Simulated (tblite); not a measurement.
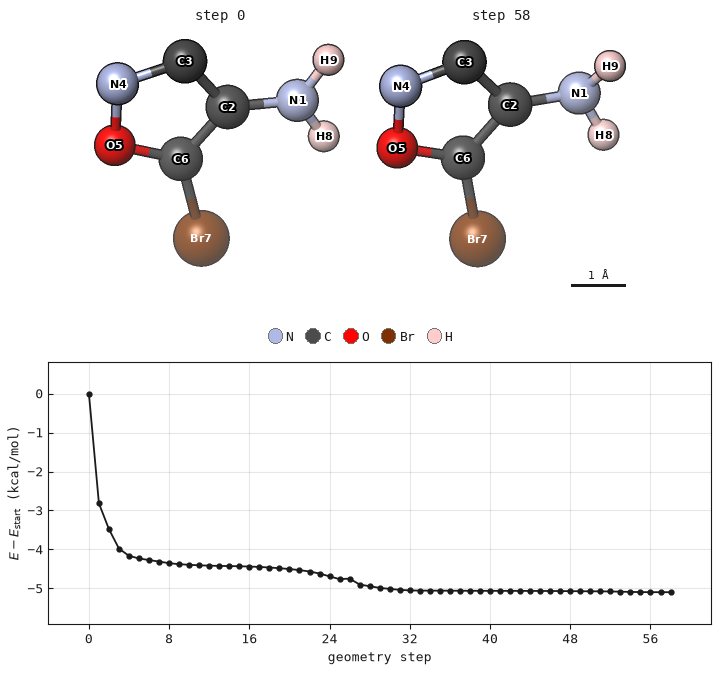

First and last geometry of a relaxation of C₃H₂BrN₂O (multiplicity 2), with the history of the run. The picture is a ball-and-stick view, seen at a tilt.

All numbers below come from GFN2-xTB geometry optimisation, gas phase in tblite 0.8.0. 

What do the curves and the structures tell?

It converged. Over 58 geometry steps the energy falls by 5.10 kcal/mol. The largest moves after the best rigid fit, 0.20 Å, are those of N1 and H9. Largest moves by element: H 0.20 Å, N 0.20 Å, Br 0.12 Å, C 0.06 Å, O 0.05 Å. Near-neighbour distances that change, for instance: C3–N4 1.331 → 1.278 Å, C6–Br7 1.905 → 1.861 Å, N1–C2 1.337 → 1.366 Å, C2–C3 1.430 → 1.414 Å. Bond angles that change, for instance: C2–N1–H9 123.5° → 115.7°, C2–N1–H8 122.1° → 115.6°, O5–C6–Br7 124.0° → 118.0°. The run took 0.51 s on 1 thread of Intel(R) Xeon(R) Platinum 8259CL CPU @ 2.50GHz, with other jobs on the host.
